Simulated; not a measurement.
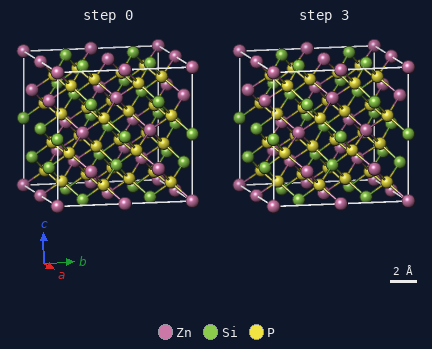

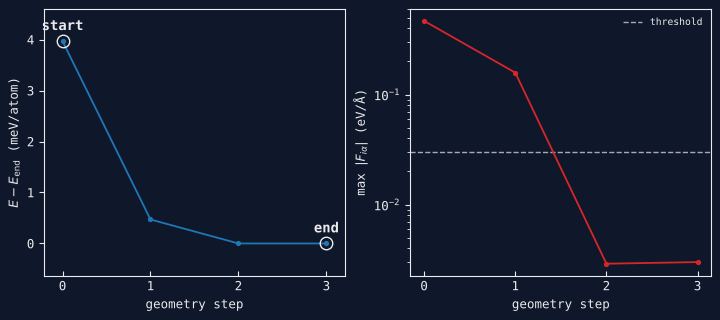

First and last geometry of a relaxation of solid Zn₁₆Si₁₆P₃₂ (a generated structure, set up in I-42d), with the history of the run. Style: ball-and-stick. Shown: the cell of the calculation, slightly off an axis.

The calculation used DFT, HSE06, PAW, plane waves. Set-up: plane-wave cutoff 420 eV; k-point mesh 1 × 1 × 1; no spin polarisation; atoms relaxed in a fixed cell; force threshold 0.03 eV/Å; at most 80 steps.

Read the history and describe the run.

Answer. It converged. The largest moves, 0.034 Å, are those of P atoms. Zn and Si stay in place. The cell doesn't change. Near-neighbour distances that change, for instance: P–Zn 2.345 → 2.366 Å, P–Si 2.255 → 2.236 Å. The space group stays I-42d (No. 122). The energy falls by 4.0 meV per atom in 3 geometry steps. Largest force component: 0.47 eV/Å at the start, 0.003 eV/Å at the end. The run took about 40 core-minutes on a shared host.

```tsv
step	E − E(0), meV/atom	largest force component, eV/Å
0	0.00	0.4675
1	-3.50	0.1583
2	-3.97	0.0029
3	-3.97	0.0030
```
